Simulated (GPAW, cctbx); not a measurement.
# Structure factors of TiO₂ by PBE, LDA, revPBE and r²SCAN

TiO₂ (space group P4₂/mnm, No. 136), a = 4.648 Å and c = 2.972 Å. The same cell was run with PBE, LDA, revPBE and r²SCAN in GPAW, and the bars show how far three structure factors of the conventional cell lie from those by PBE. The cell and the atoms were relaxed with PBE first. Core electrons are frozen as in free atoms, for r²SCAN as in those by PBE.

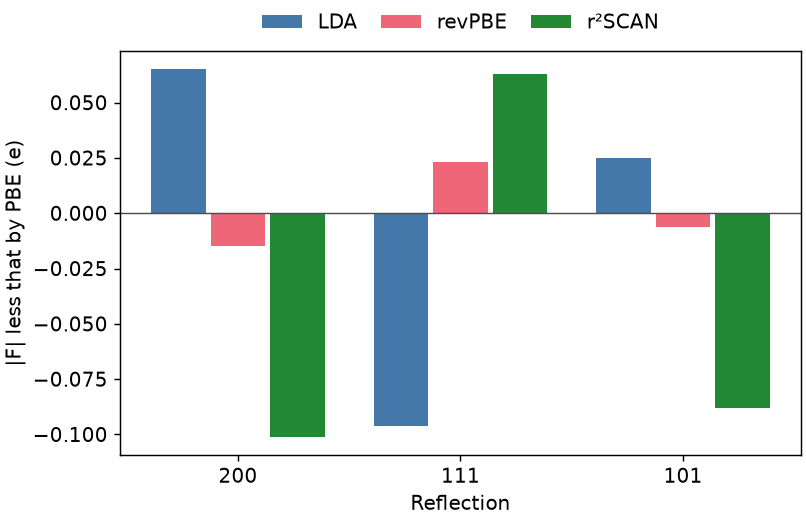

| functional | F(200) (e) | F(111) (e) | F(101) (e) |
| --- | --- | --- | --- |
| PBE | 13.561 | 19.168 | 23.736 |
| LDA | 13.626 | 19.072 | 23.761 |
| revPBE | 13.546 | 19.191 | 23.730 |
| r²SCAN | 13.460 | 19.231 | 23.648 |

The largest difference is −0.101 e, by r²SCAN on 200. For comparison, bonding itself changes |F| of 200 by −1.039 e with PBE, so the choice of functional is a small correction to it.

Values given without a source come from calculations.

What the underlying runs cost (TiO2), on shared hosts:

| program | run | level | atoms | k-mesh | cutoff | hardware | runs | wall time |
| --- | --- | --- | --- | --- | --- | --- | --- | --- |
| GPAW | SCF and density | PBE | 6 | 6×4×4 | 550 eV | 4 MPI ranks of Arm Neoverse V2 | 1 | 16 s |
| GPAW | SCF and density | LDA | 6 | 6×4×4 | 550 eV | 4 MPI ranks of Arm Neoverse V2 | 1 | 15 s |
| GPAW | SCF and density | revPBE | 6 | 6×4×4 | 550 eV | 4 MPI ranks of Arm Neoverse V2 | 1 | 16 s |
| cctbx | structure factors | – | – | – | – | 1 thread of Arm Neoverse V2 | 2 | 0.24 to 0.25 s each |
| GPAW | SCF and density | r2SCAN | 6 | 6×4×4 | 550 eV | 4 MPI ranks of Arm Neoverse V2 | 1 | 40 s |

Each time is that of one step. Some steps read the files of earlier runs, which need not all be listed here.
